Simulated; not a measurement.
## Electronic structure of CLiS2 (charge +1) in real space

```yaml
atoms:
  - { symbol: Li, position_ang: [0.0619, -0.0288, -2.2893] }
  - { symbol: S, position_ang: [-0.7541, -0.9290, -0.2477] }
  - { symbol: C, position_ang: [0.0002, 0.0346, 0.7553] }
  - { symbol: S, position_ang: [0.6920, 0.9231, 1.7816] }
```

Geometry: PBE0-D4/def2-TZVP.

Computed with RKS PBE0-D4/def2-TZVPPD.

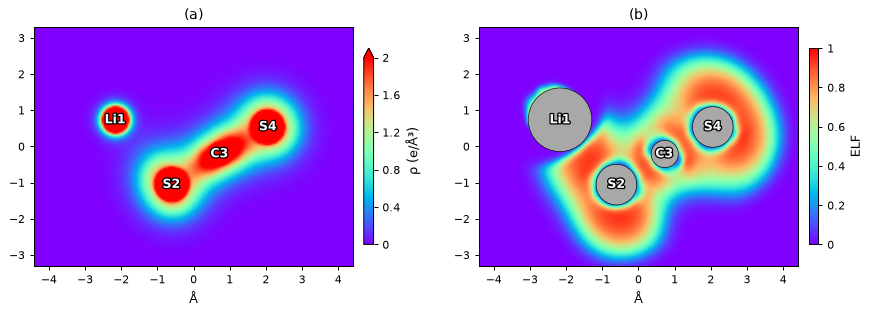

Figure 1. (a) electron density; (b) electron localisation function on the molecular plane. Grey discs cover the atomic cores in the ELF map.

Question: What does the map show?

Answer: Atoms in the plane: Li, S and C.
C–S (1.52 Å): ρ is about 1.9 e/Å³ halfway; the ELF peaks at about 0.85 between the atoms (localised, covalent bonding).
Li–S (2.38 Å): the density is about 0.35 e/Å³ at the midpoint; the ELF peaks at about 0.90 in the valence shell of S, 1.0 Å from its nucleus, and falls to about 0.05 next to Li; a largely ionic contact.
C–S (1.58 Å): the density is about 1.8 e/Å³ at the midpoint; the ELF peaks at about 0.90 between the atoms, as expected for localised, covalent bonding.
The ELF also peaks beside S4, away from the bonds: lone-pair regions.

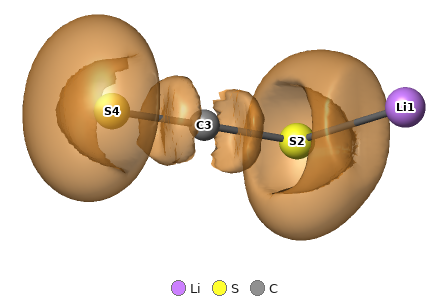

Figure 2. Isosurface of the electron localisation function at 0.8 (orange), seen from one side. Only the valence region is drawn (cores and ρ < 0.01 e/Å³ removed).

Question: Describe the localisation domains.

Answer: The ELF exceeds this value in two regions between bonded C–S atoms (shared pairs), one ring or bowl of non-bonding electrons around S and one region wrapped around S (its valence shell).

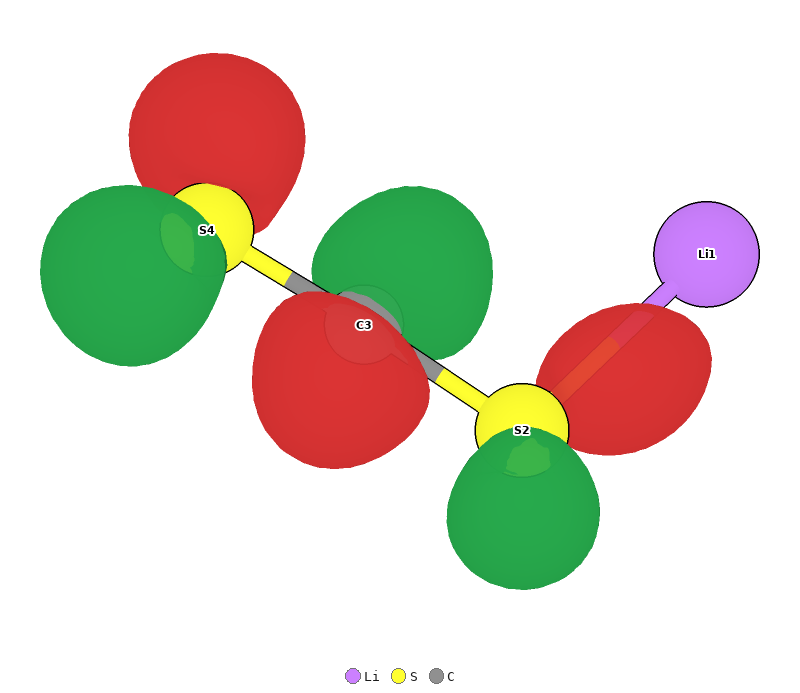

Figure 3. The LUMO at ±0.15 Å⁻³ᐟ² (green and red are the two phases), seen at a tilt.

Question: What is the character of this orbital?

Answer: Its weight (Hirshfeld) is mainly on S4 (about 40 %), C3 (about 30 %), S2 (about 25 %) and Li1 (about 5 %); it is symmetric in the molecular plane (an in-plane orbital: σ, lone-pair or in-plane π type). Its energy is −6.90 eV.

Cost: the PBE0-D4/def2-TZVPPD run behind this (4 atoms in its input) took 2.4 s (wall time) on 2 threads of Arm Neoverse V2. Command: `dft run in.yaml --threads 2 --pin off --events-out ev --progress --plain --max-ram 5222MiB`. The host was shared, and the program was a development build.
